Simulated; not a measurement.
The system is IrPt in the L11 ordering, space group R-3m.

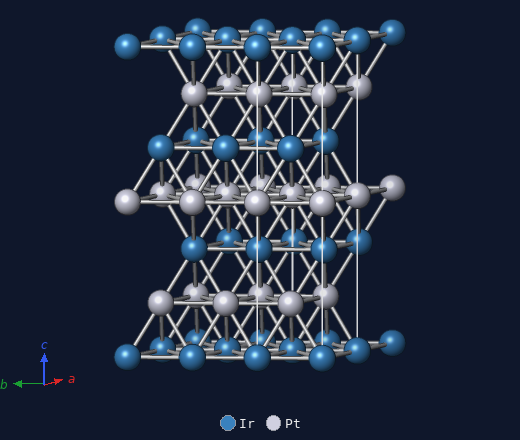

The structure (iridium blue, platinum light grey). 2×3×1 conventional cells are drawn. Some periodic images of atoms are drawn too.

```
Ir Pt
1.0
     3.85372    1.90729    1.90729
     1.90729    3.85372    1.90729
     1.90729    1.90729    3.85372
Ir Pt
1 1
Direct
  0.00000 0.00000 0.00000
  0.50000 0.50000 0.50000
```

Level of theory: DFT PBEsol, scalar-relativistic, plane waves, PAW. Settings: cutoff 420 eV, 6×6×6 k-mesh, Methfessel-Paxton occupations, smearing width 0.2 eV, 12×12×12 scattering mesh, electron occupations off, 2×2×2 q-mesh. The resistivity is not converged: the component that moves most changes by 63 % between the two finest meshes at 300 K. No spin–orbit coupling, which matters for Ir and Pt. The structure is a hand-built model.

Phonon-limited, linearised Boltzmann equation on a 12x12x12 mesh.

The structure was built from a prototype and need not be the compound's stable phase.

Predict the resistivity against temperature.

Above the Debye range the phonon population grows as T, and so does the scattering: the resistivity is close to linear in T. The resistivity, along x is 10.1 μΩ cm at 300 K, going as T^1.1 above 200 K.

Table of resistivity, along x by temperature:

```
temperature (K)  resistivity, along x (μΩ cm)
             20                        0.0246
             50                         0.678
             77                          1.74
            100                          2.67
            150                          4.62
            200                          6.48
            300                          10.1
            400                          13.6
            600                          20.8
            800                          27.9
```

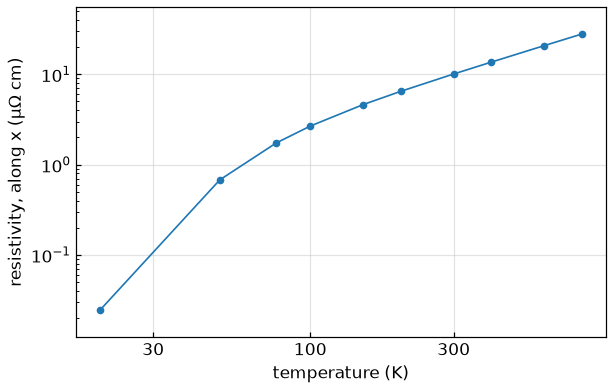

Resistivity, along x, plotted against temperature.

The run (DFPT phonons and electron-phonon coupling, PBEsol, IrPt, 2 atoms, k-mesh 6×6×6, cutoff 420 eV, q-mesh 2×2×2, dense mesh 12×12×12) took 5 min on 4 threads of Arm Neoverse N1, shared host.

[Logs are printed without paths, hosts, clocks, repeated set-up lines and the standing remarks that a program may print on its own settings, such as how far it seeks lower states.]

[Hosts, paths, dates, database ids (printed as entryN), source tags and the programs' standing remarks are cut or masked in the printed files.]
